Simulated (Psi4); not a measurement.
# C2H3F3 (SMILES FCC(F)F) at BHLYP/def2-SVP

What is the vertical singlet–triplet gap of C2H3F3 at BHLYP/def2-SVP? 

The calculation is run with Psi4 1.11.

3 further runs of the same task are left out: 3 set aside as unsound or not needed.

## 1. The structure to begin with

C2H3F3: 8 atoms, total charge 0, spin state singlet. As SMILES, `FCC(F)F`. Geometry: relaxed at PBE0-D4/def2-TZVP. This is one conformer, not always the lowest.

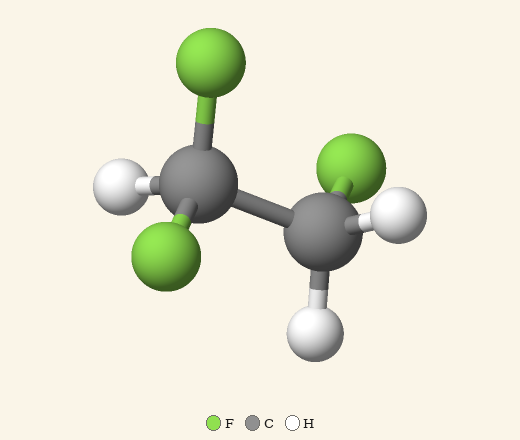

Viewed from a chosen angle; fluorine green, carbon grey, hydrogen white.

## 2. The energy at BHLYP/def2-SVP

The input, job.in:

```
memory 1.6 GB

molecule {
  0 1
  F
  C 1 r2
  C 2 r3 1 a3
  F 3 r4 2 a4 1 d4
  F 3 r5 4 a5 2 d5
  H 2 r6 1 a6 3 d6
  H 2 r7 6 a7 1 d7
  H 3 r8 4 a8 5 d8

  r2 = 1.372036
  r3 = 1.508762
  a3 = 109.25063
  r4 = 1.351544
  a4 = 110.3984
  d4 = -68.26143
  r5 = 1.356196
  a5 = 107.91194
  d5 = 118.1217
  r6 = 1.093394
  a6 = 109.39208
  d6 = -119.81013
  r7 = 1.092964
  a7 = 110.13062
  d7 = 119.98164
  r8 = 1.094796
  a8 = 108.17325
  d8 = 117.74722
  symmetry c1
  no_reorient
  no_com
}

set basis def2-SVP
set puream true
set e_convergence 1e-09
set d_convergence 1e-08
set scf_type pk
set dft_radial_points 99
set dft_spherical_points 590

energy('bhhlyp')
```

Started as:

```bash
$ psi4 -n 1 job.in job.out
```

job.out, shortened:

```text
[...]
  Running in c1 symmetry.
[...]
  Nuclear repulsion =  191.359798377413824
[...]
  Multiplicity = 1
[...]
  Nalpha       = 21
  Nbeta        = 21
[...]
    Number of basis functions: 85
[...]
   @RKS iter   1:  -377.02429766312156   -4.19902e-01   4.67450e-03 ADIIS/DIIS
[...]
   @RKS iter  12:  -377.08377511374886    1.13687e-13   1.85853e-09 DIIS
[...]
    Orbital Energies [Eh]
    ---------------------
    Doubly Occupied:
       1A    -25.327088     2A    -25.322200     3A    -25.306921
       4A    -10.769738     5A    -10.693138     6A     -1.408962
       7A     -1.352163     8A     -1.343464     9A     -0.884256
      10A     -0.758889    11A     -0.666191    12A     -0.652689
      13A     -0.637712    14A     -0.589823    15A     -0.585094
      16A     -0.532112    17A     -0.530991    18A     -0.504253
      19A     -0.485746    20A     -0.445296    21A     -0.418304
[...]
  @RKS Final Energy:  -377.08377511374886
   => Energetics <=
    Nuclear Repulsion Energy =            191.3597983774138243
    One-Electron Energy =                -902.3225156384976344
    Two-Electron Energy =                 356.3116064130012433
    DFT Exchange-Correlation Energy =     -22.4326642656663751
    Empirical Dispersion Energy =           0.0000000000000000
    VV10 Nonlocal Energy =                  0.0000000000000000
    Total Energy =                       -377.0837751137488567
[...]
 Multipole Moments:
 ------------------------------------------------------------------------------------
     Multipole            Electronic (a.u.)      Nuclear  (a.u.)        Total (a.u.)
 ------------------------------------------------------------------------------------
 L = 1.  Multiply by 2.5417464519 to convert [e a0] to [Debye]
 Dipole X            :         -1.2329859            1.7326049            0.4996190
 Dipole Y            :         -1.9312171            2.2729610            0.3417440
 Dipole Z            :          0.0688226            0.0978602            0.1666828
 Magnitude           :                                                    0.6278465
[...]
```

It took 18 s on 1 thread of Intel Xeon at 2.70GHz, shared host; peak memory 0.78 GiB.

## 3. The triplet: energy and gradient at UBHLYP/def2-SVP

The input, input.dat:

```
memory 1600 mb

molecule {
  0 3
  F     -2.15957902    -1.28690349     2.19794046
  C     -0.35564646     0.36868557     1.34510706
  C      0.32673365    -0.28799426    -1.34416219
  F      1.55751227    -2.52429616    -1.42957781
  F      1.91183592     1.51858391    -2.23403422
  H      1.32602082     0.22468844     2.53695732
  H     -1.11210382     2.28940320     1.41219233
  H     -1.32054062    -0.41007057    -2.58986965
  units bohr
  symmetry c1
}

set basis def2-SVP
set reference uks
set puream true
set e_convergence 1e-09
set d_convergence 1e-08
set scf_type pk
set dft_radial_points 99
set dft_spherical_points 590
set maxiter 100

e_tot, wfn = gradient('bhhlyp', return_wfn=True)
oeprop(wfn, 'MAYER_INDICES', 'MULLIKEN_CHARGES', 'DIPOLE')
```

Started as:

```bash
$ psi4 -n 1 input.dat output.dat
```

output.dat, shortened:

```text
[...]
  Running in c1 symmetry.
[...]
  Nuclear repulsion =  191.359785649963328
[...]
  Multiplicity = 3
[...]
  Nalpha       = 22
  Nbeta        = 20
[...]
    Number of basis functions: 85
[...]
   @UKS iter   1:  -376.62155511429518   -1.71603e-02   5.15073e-03 ADIIS/DIIS
[...]
   @UKS iter  25:  -376.71827540137247   -8.46967e-12   6.77362e-09 DIIS
[...]
   @S^2 Observed:                2.007673077E+00
[...]
  @UKS Final Energy:  -376.71827540137247
   => Energetics <=
    Nuclear Repulsion Energy =            191.3597856499633281
    One-Electron Energy =                -901.3858948063463004
    Two-Electron Energy =                 355.6967311837362899
    DFT Exchange-Correlation Energy =     -22.3888974287257732
    Empirical Dispersion Energy =           0.0000000000000000
    VV10 Nonlocal Energy =                  0.0000000000000000
    Total Energy =                       -376.7182754013724661
[...]
  -Total Gradient:
     Atom            X                  Y                   Z
    ------   -----------------  -----------------  -----------------
       1        0.069895400322     0.063085758643    -0.038129532451
       2       -0.059535322748    -0.091353964074    -0.006902859622
       3        0.004216887259     0.057505173206     0.003916267453
       4       -0.006314732391    -0.020196668181     0.003653757709
       5       -0.029369481602    -0.015610286100     0.022489666918
       6       -0.004772010020     0.016625377571     0.004245455114
       7        0.016019788698     0.003243527444     0.006138116639
       8        0.009865073693    -0.013314537280     0.004592024185
[...]
 Multipole Moments:
 ------------------------------------------------------------------------------------
     Multipole            Electronic (a.u.)      Nuclear  (a.u.)        Total (a.u.)
 ------------------------------------------------------------------------------------
 L = 1.  Multiply by 2.5417464519 to convert [e a0] to [Debye]
 Dipole X            :          0.9938271           -1.2002167           -0.2063895
 Dipole Y            :         -1.8579018            2.1837562            0.3258545
 Dipole Z            :         -1.4549387            1.4030447           -0.0518939
 Magnitude           :                                                    0.3891925
[...]
```

Wall time 54 s (1 thread of Intel Xeon at 2.70GHz, shared host); peak memory 0.79 GiB.

## 4. Outcome

Level: BHLYP/def2-SVP.

| quantity | value |
| --- | --- |
| singlet: total energy | -377.08378 Eh |
| singlet: dipole moment | 1.60 D |
| singlet: HOMO energy | -11.38 eV |
| singlet: LUMO energy | 2.89 eV |
| singlet: HOMO–LUMO gap | 14.27 eV |
| triplet: total energy | -376.71828 Eh |
| triplet: dipole moment | 0.99 D |
| triplet: HOMO energy (highest over α and β) | -1.59 eV |
| triplet: ⟨S²⟩ | 2.008 |
| triplet: largest force on an atom | 5.618 eV/Å |
| vertical energy of the triplet above the singlet | 9.946 eV |

At this shape the triplet lies 9.95 eV (960 kJ/mol) above the singlet. Mulliken charges (triplet) run from -0.21 on F4 to +0.34 on C3; they depend strongly on the basis.
